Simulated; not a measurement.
C₄H₁₀Cl₂O₂Zr (Zr(OEt)2Cl2)

```yaml
atoms:
  - { symbol: Zr, position_ang: [-1.7477, -0.0331, -1.2435] }
  - { symbol: O, position_ang: [-1.7434, 0.1498, 0.6399] }
  - { symbol: C, position_ang: [-1.5736, 0.2540, 2.0211] }
  - { symbol: C, position_ang: [-0.1487, -0.0436, 2.4356] }
  - { symbol: H, position_ang: [-1.8620, 1.2731, 2.3349] }
  - { symbol: H, position_ang: [-2.2726, -0.4445, 2.5145] }
  - { symbol: H, position_ang: [-0.0389, 0.0453, 3.5270] }
  - { symbol: H, position_ang: [0.1376, -1.0658, 2.1441] }
  - { symbol: H, position_ang: [0.5527, 0.6596, 1.9614] }
  - { symbol: O, position_ang: [0.0365, -0.1300, -1.8659] }
  - { symbol: C, position_ang: [1.3993, -0.1794, -2.1619] }
  - { symbol: C, position_ang: [2.2503, 0.0228, -0.9267] }
  - { symbol: H, position_ang: [1.6223, -1.1555, -2.6283] }
  - { symbol: H, position_ang: [1.6233, 0.5962, -2.9158] }
  - { symbol: H, position_ang: [3.3193, -0.0231, -1.1843] }
  - { symbol: H, position_ang: [2.0495, 1.0040, -0.4696] }
  - { symbol: H, position_ang: [2.0439, -0.7560, -0.1768] }
  - { symbol: Cl, position_ang: [-2.7864, 1.8763, -2.1946] }
  - { symbol: Cl, position_ang: [-2.8616, -2.0500, -1.8110] }
```

Geometry: PBE0-D4/def2-SVP; core potentials replace the inner electrons of Zr.

Level of theory: RKS PBE0-D4/def2-TZVP.

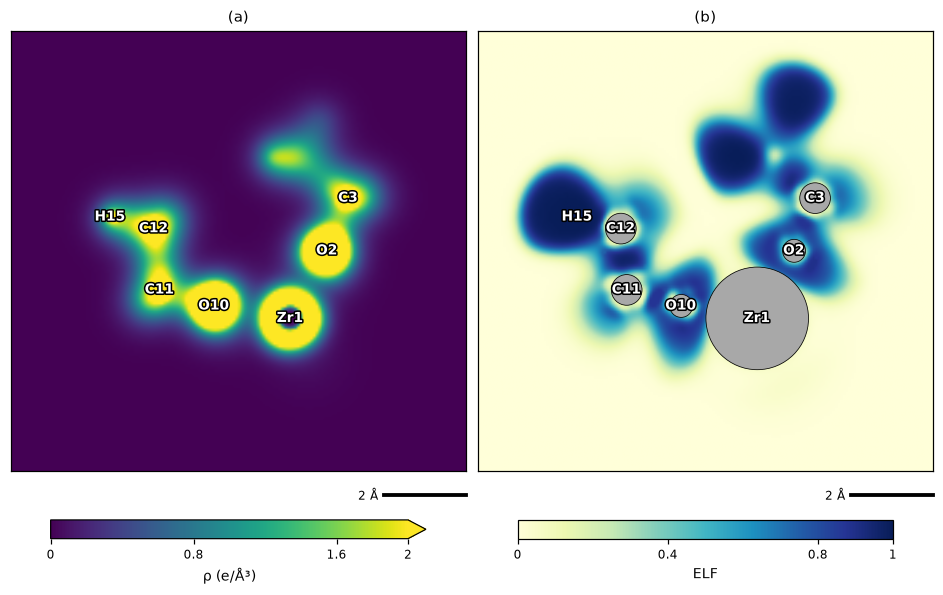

Figure 1. (a) electron density; (b) electron localisation function on the plane of atoms Zr1, O10 and C11. Grey discs cover the atomic cores in the ELF map.

Describe what can be read from this map.

Answer.
- Atoms in the plane: Zr, O, C and H.
- C–O (1.40 Å): ρ is about 2.1 e/Å³ halfway, with its minimum of 1.8 e/Å³ about 0.5 Å from C; the ELF peaks at about 0.85 between the atoms (a shared but strongly polarised pair).
- C–C (1.51 Å): the density is about 1.7 e/Å³ at the midpoint; the ELF peaks at about 0.95 between the atoms (localised, covalent bonding).
- Zr–O (1.89 Å): ρ at the midpoint is about 0.97 e/Å³; the ELF peaks at about 0.80 in the valence shell of O, 0.5 Å from its nucleus, and drops to about 0.25 between the two atoms.
- C–H (1.10 Å): the density is about 1.9 e/Å³ at the midpoint; the ELF climbs to about 1 towards the hydrogen, as it does in any bond to H; a covalent bond by its length.

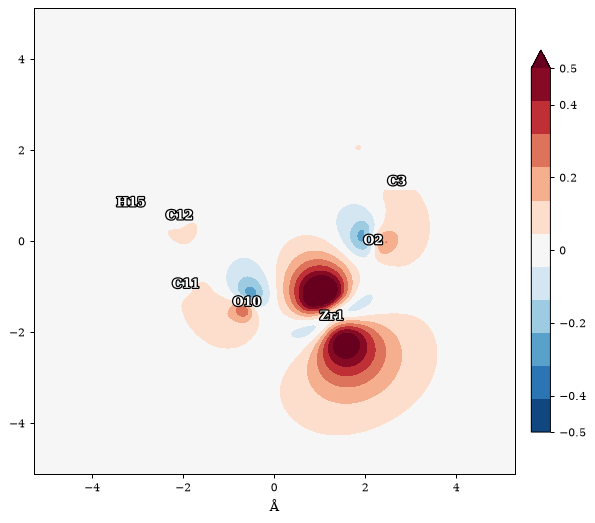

Figure 2. The LUMO on the plane of atoms O2, Zr1 and O10 (values in Å⁻³ᐟ²; the overall sign is arbitrary).

Describe this orbital and give its energy.

Answer. By Hirshfeld shares it lies mainly on Zr1 (about 65 %), Cl18 (about 10 %) and Cl19 (about 10 %). Its energy is −1.05 eV.

Cost: the PBE0-D4/def2-TZVP single point behind this (19 atoms in its input) took 10 s (wall time) on one NVIDIA H100 GPU, with 2 threads of AMD EPYC 7R13. Command: `dft run in.yaml --threads 2 --pin off --events-out ev --progress --plain --max-ram 32768MiB --backend cuda --devices 0, --max-vram 18GiB`. The host and GPU were shared, and the program was a development build.
